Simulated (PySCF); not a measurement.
```xyz
5
charge 1, multiplicity 1
V     0.0000    0.0000    0.0000
Cl    1.6970   -0.0001    1.2000
Cl   -1.6970    0.0000    1.2000
Cl    0.0000    1.6970   -1.1999
Cl    0.0000   -1.6970   -1.2000
```

The computed structure is the end point of a PBE/def2-SVP optimisation.

Describe the molecule in this file.

Formula VCl4(+). This geometry has Td symmetry. Coordination: 1 V tetrahedral.

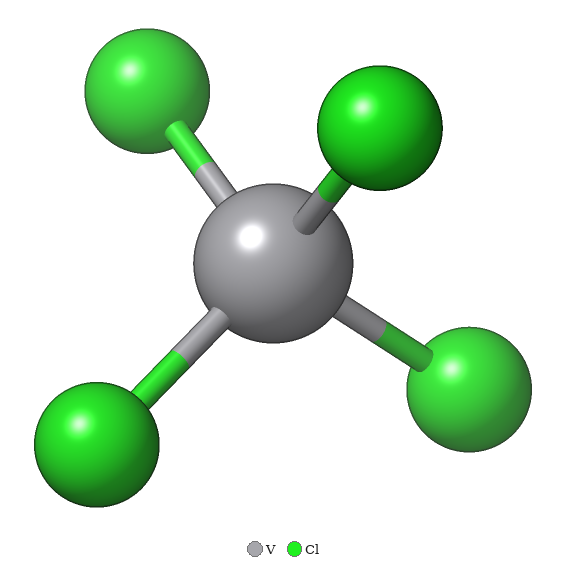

The search tried a few shapes and spins; others may lie lower.

Time and hardware: the calculation behind this (5 atoms in its input) needed 42 s (wall time) on 2 threads of Arm Neoverse N1. The host was shared with other jobs, which can slow a run.
